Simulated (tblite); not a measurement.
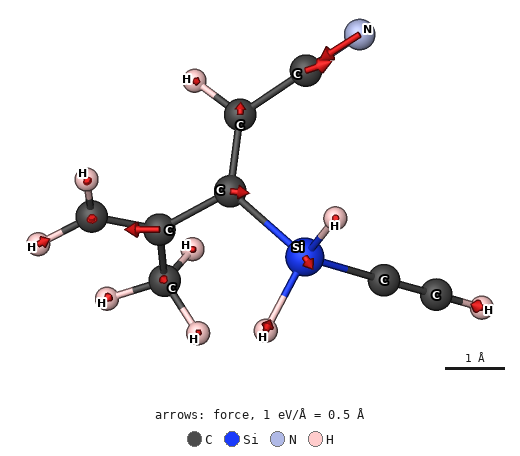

Starting geometry of C₈H₉NSi with the computed forces as red arrows. A ball-and-stick model, seen at a tilt.

All numbers below come from tblite 0.8.0, GFN2-xTB geometry optimisation, gas phase. 

What follows when this structure is relaxed?

Answer. It isn't relaxed: the largest force vector, on the N atom, is 1.75 eV/Å. The final displacements have little in common with the starting forces (cosine between the two patterns 0.07). The atom that moves furthest after the best rigid fit is an H atom (0.83 Å). Largest moves by element: H 0.83 Å, N 0.62 Å, C 0.59 Å, Si 0.13 Å. Among the contacts that change: H–Si 1.500 → 1.469 Å, C–C 1.519 → 1.499 Å, C–Si 1.870 → 1.851 Å, C–C 1.419 → 1.402 Å. Among the angles between lasting bonds that change: H–Si–H 108.0° → 112.1°, Si–C–C 115.4° → 119.3°, C–Si–C 109.6° → 105.8°. Among other motions, groups turn about C–C by about 30°. The energy falls by 3.46 kcal/mol in 153 geometry steps. Cost: 2.3 s on 1 thread of Arm Neoverse N1, with other jobs on the host.
